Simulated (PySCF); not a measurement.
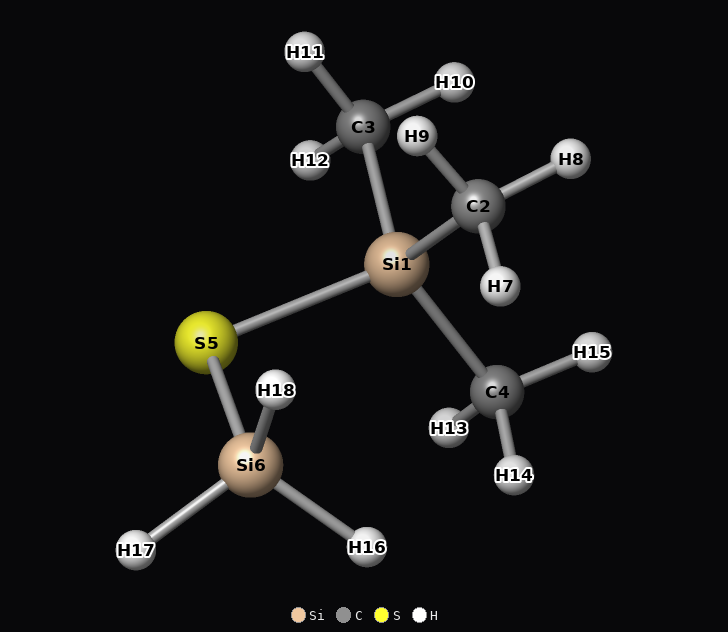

The computed structure is the end point of a PBE0-D3(BJ)/def2-SVP optimisation. No frequency run is at hand to confirm it as a minimum. Properties computed with B3LYP/pcJ-1 indirect spin-spin coupling, non-relativistic, gas phase (PySCF 2.14.0). Isotopes: 13C, 1H, 33S, 29Si.

Give the spin–spin coupling constants of these pairs, with the number of bonds between them: Si1/C4, S5/Si6, Si6/H18, Si1/H10, Si1/H16.

```tsv
pair	bonds apart	J (Hz)
Si1, C4	1	−53.1
S5, Si6	1	29.7
Si6, H18	1	−233.4
Si1, H10	2	2.5
Si1, H16	3	−3.1
```

Time and hardware: the B3LYP/pcJ-1 indirect spin-spin coupling run behind this (18 atoms in its input) took 1.8 min (wall time) on one thread of Arm Neoverse V1, with a peak memory of 1.3 GiB. The host was shared, so the time is rough.
